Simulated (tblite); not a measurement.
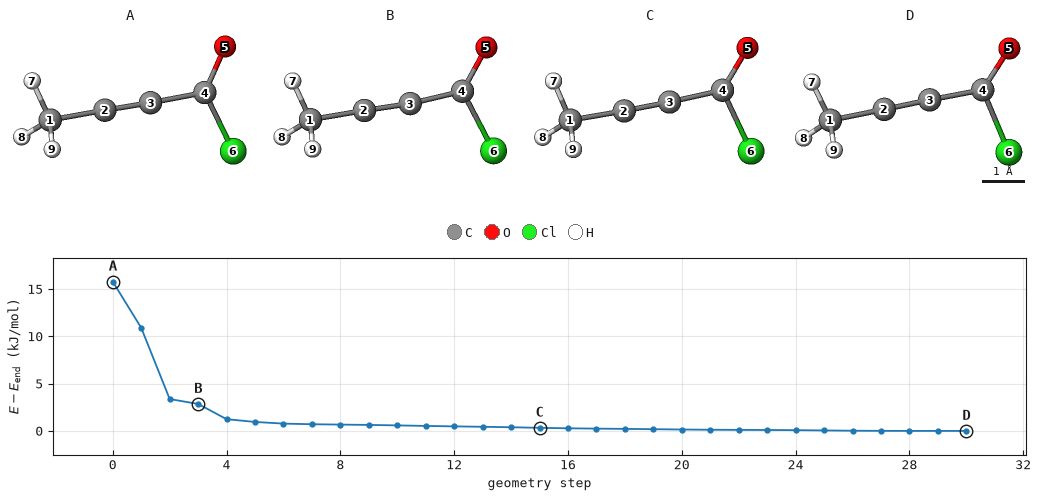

Frames of a relaxation of C$_{4}$H$_{3}$ClO, marked on the history of the run. Style: ball-and-stick. Shown from a free direction.

Theory: GFN2-xTB geometry optimisation, gas phase in tblite. 

**Describe the path.**

The largest move after the best rigid fit is that of O5, 0.13 Å. By element the largest moves are O 0.13 Å, Cl 0.12 Å, C 0.10 Å, H 0.06 Å. Some distances before and after: C4–Cl6 1.732 → 1.789 Å, C3–C4 1.452 → 1.411 Å, C4–O5 1.213 → 1.185 Å, C1–C2 1.461 → 1.435 Å. Bond angles that change, for instance: C3–C4–O5 119.0° → 129.8°, O5–C4–Cl6 128.2° → 120.5°, C3–C4–Cl6 112.7° → 109.6°. Over 30 geometry steps the energy falls by 15.8 kJ/mol. Cost: 0.12 s on 1 thread of Arm Neoverse V1 (shared host). From step 0 to 3: C4 moves most (0.08 Å), energy −12.9 kJ/mol. From step 3 to 15: Cl6 moves most (0.07 Å), energy −2.52 kJ/mol. From step 15 to 30: Cl6 moves most (0.06 Å), energy −0.33 kJ/mol.

```csv
step,"E − E(0), kJ/mol"
0,0.00
1,-4.89
2,-12.42
3,-12.94
4,-14.55
5,-14.84
6,-15.02
7,-15.08
8,-15.12
9,-15.15
10,-15.20
11,-15.26
12,-15.31
13,-15.35
14,-15.40
15,-15.46
16,-15.51
17,-15.55
18,-15.57
19,-15.60
21,-15.66
22,-15.68
23,-15.69
24,-15.71
25,-15.74
26,-15.77
27,-15.78
28,-15.79
29,-15.79
30,-15.79
```
